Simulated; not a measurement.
GeH₂O₂···HCl

```csv
atom,x (Å),y (Å),z (Å)
Ge,-0.0290,-0.1058,-0.8089
Cl,1.7333,-0.0901,2.1186
H,2.1372,0.1500,0.8629
O,-1.0095,1.3641,-0.9029
H,-1.9174,1.1327,-0.6025
O,-1.4010,-1.1114,-0.2536
H,-1.1697,-2.0360,-0.0349
```

Not at a stationary point (largest force 1.0 eV/Å).

Level of theory: RKS LDA/def2-SVP.

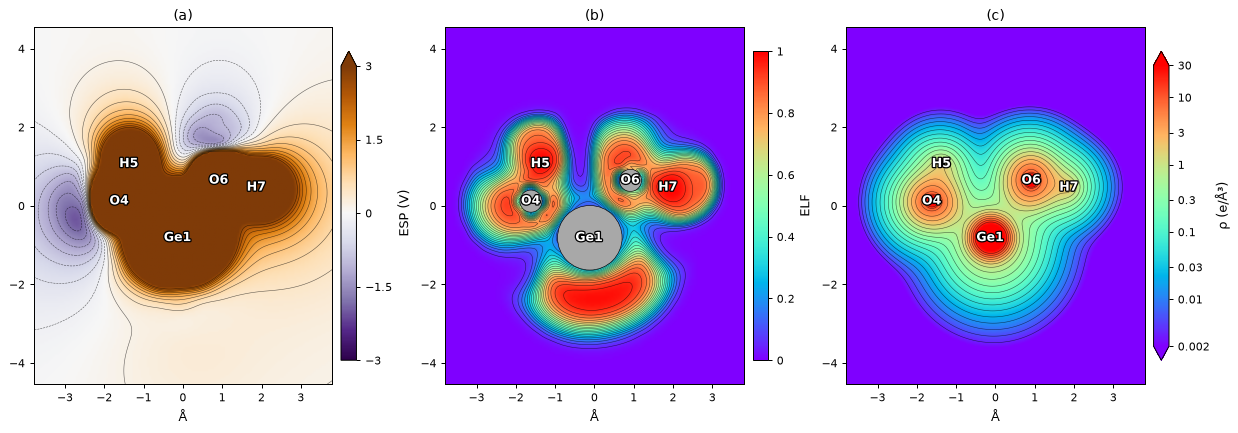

Figure 1. (a) electrostatic potential; (b) ELF; (c) electron density on the plane of atoms Ge1, O6 and H7. Grey discs cover the atomic cores in the ELF map.

### Interpret the plot.

- The plane passes through Ge, O and H nuclei.
- Ge–O (1.77 Å): the density is about 0.99 e/Å³ at the midpoint; the ELF peaks at about 0.85 in the valence shell of O, 0.6 Å from its nucleus, and is about 0.30 at the midpoint.
- O–H (0.98 Å): ρ at the midpoint is about 3.5 e/Å³; the ELF climbs to about 1 towards the hydrogen, as it does in any bond to H: an ordinary covalent bond to hydrogen.
- The ELF also peaks beside O4 and O6, away from the bonds: lone-pair regions.
- Outside the dense part of the complex the potential is most negative (−2.0 V) near O4.

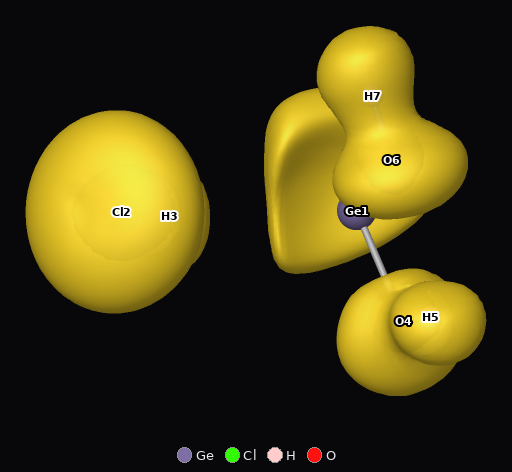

Figure 2. Isosurface of the ELF at 0.75 (yellow), seen at a tilt. Core shells and regions of very low density are left out.

### Identify the bonds, lone pairs and shells in this picture.

The ELF exceeds this value in one lobe on Ge, pointing away from the bonds (lone pairs), one joined region spread over several atoms (Cl, H), in which their bonds and any lone pairs are merged and two joined regions spread over several atoms (H, O), in which their bonds and any lone pairs are merged.


Ge1···H3 (2.75 Å): the ELF dips to about 0.10 between them.

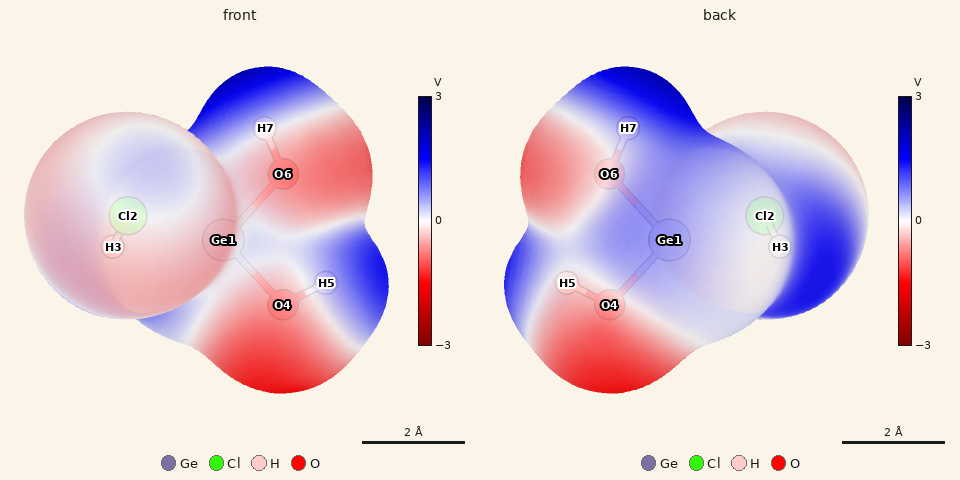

Figure 3. The molecular electrostatic potential painted on the density surface at 0.001 e/bohr³, seen from the front and from behind; red is negative and blue positive.

### Which sites attract a positive test charge, and which a negative one?

A positive charge is drawn to the negative regions and a negative charge to the positive ones. The most negative region (about −1.4 V) lies over O4, the most positive (about +2.0 V) over H7. Cl2 shows a σ-hole: about +0.2 V at the tip opposite its bond, against about −0.3 V on its flanks. O4 is a likely acceptor of a hydrogen bond.

Run time: the LDA/def2-SVP relaxation behind this (7 atoms in its input) took 17 s (wall time) on 2 threads of Arm Neoverse V1, with a peak memory of 0.13 GiB. Command: `dft run input.yaml --threads 2 --pin off --max-ram 3072MiB --backend cpu --events-out ev --progress --plain --runs-dir out`. The host was shared, and the program was a development build.
